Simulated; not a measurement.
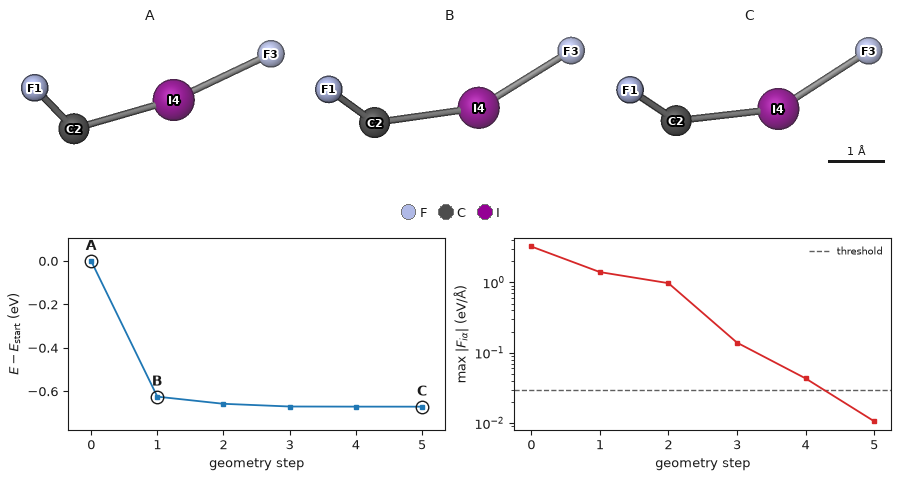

Frames of a relaxation of CIF$_{2}$ (charge +1), marked on the history of the run. Style: ball-and-stick. Shown at a tilt.



Method: RKS PBE-D4/def2-SVP.

Input
```yaml
crystal:
  periodic: [false, false, false]
  atoms:
    - {symbol: F, position_ang: [-0.267239, 0.293671, 1.285053]}
    - {symbol: C, position_ang: [0.052890, -0.070788, 0.129096]}
    - {symbol: F, position_ang: [-1.442832, 1.998616, -2.893555]}
    - {symbol: I, position_ang: [-0.619067, 0.828353, -1.510805]}
basis:
  gaussian: {orbitals: def2-SVP}
total_charge: 1
hamiltonian: {xc: pbe, dispersion: d4}
relax: {f_tol: 0.03, max_steps: 250}
```

Command:
```bash
dft run in.yaml --threads 2 --pin off --events-out ev --progress --plain --max-ram 4352MiB
```

What happens along the run?

Answer. Over 5 geometry steps the energy falls by 0.670 eV. Largest force component: 3.2 eV/Å at the start, 0.011 eV/Å at the end. The atom that moves furthest after the best rigid fit is I4 (0.22 Å). By element the largest moves are I 0.22 Å, C 0.16 Å, F 0.10 Å. Some distances before and after: C2–I4 1.987 → 2.022 Å, F3–I4 1.990 → 1.962 Å, F1–C2 1.254 → 1.230 Å. Bond angles that change, for instance: F1–C2–I4 122.9° → 143.0°, C2–I4–F3 168.4° → 150.1°. From step 0 to 1: I4 moves most (0.20 Å), energy −0.624 eV. From step 1 to 5: F3 moves most (0.05 Å), energy −0.046 eV.

Timing: the run behind this (4 atoms in its input) took 5.5 s (wall time) on 2 threads of Intel Xeon Platinum 8259CL. The host was shared, so the time is rough. The program was a development build.
